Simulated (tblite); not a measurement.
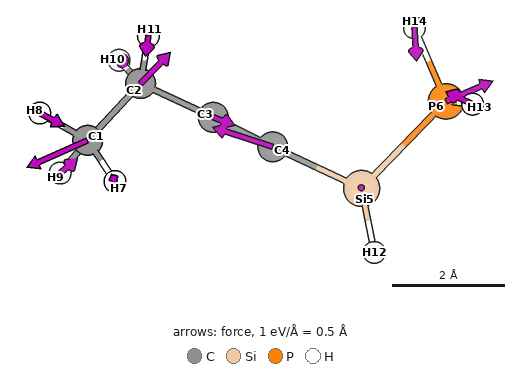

Starting geometry of C4H8PSi (multiplicity 2) with the computed forces as purple arrows. Style: ball-and-stick. Shown face on.

Method: GFN2-xTB geometry optimisation, gas phase in tblite 0.8.0. 

What follows when this structure is relaxed?

Answer. It isn't relaxed: the largest force vector, on C1, is 2.43 eV/Å. The final displacements have little in common with the starting forces (cosine between the two patterns 0.28). H14 moves most after the best rigid fit: 2.35 Å. Largest moves by element: H 2.35 Å, P 0.93 Å, Si 0.42 Å, C 0.24 Å. Among the contacts that change: P6–H13 1.452 → 1.384 Å, P6–H14 1.453 → 1.386 Å, C1–C2 1.487 → 1.530 Å, Si5–P6 2.194 → 2.233 Å. Among the angles between lasting bonds that change: Si5–P6–H14 111.3° → 95.2°, H13–P6–H14 106.6° → 92.5°, Si5–P6–H13 108.1° → 95.7°. Among other motions, groups turn about Si5–P6 by about 145°, C1–C2 by about 25°. The energy falls by 0.838 eV in 170 geometry steps.

Cost: the GFN2-xTB geometry optimisation behind this (14 atoms in its input) took 1.2 s of wall time on one thread of Arm Neoverse V1, with a peak memory of 0.18 GiB. The host was shared with other jobs.
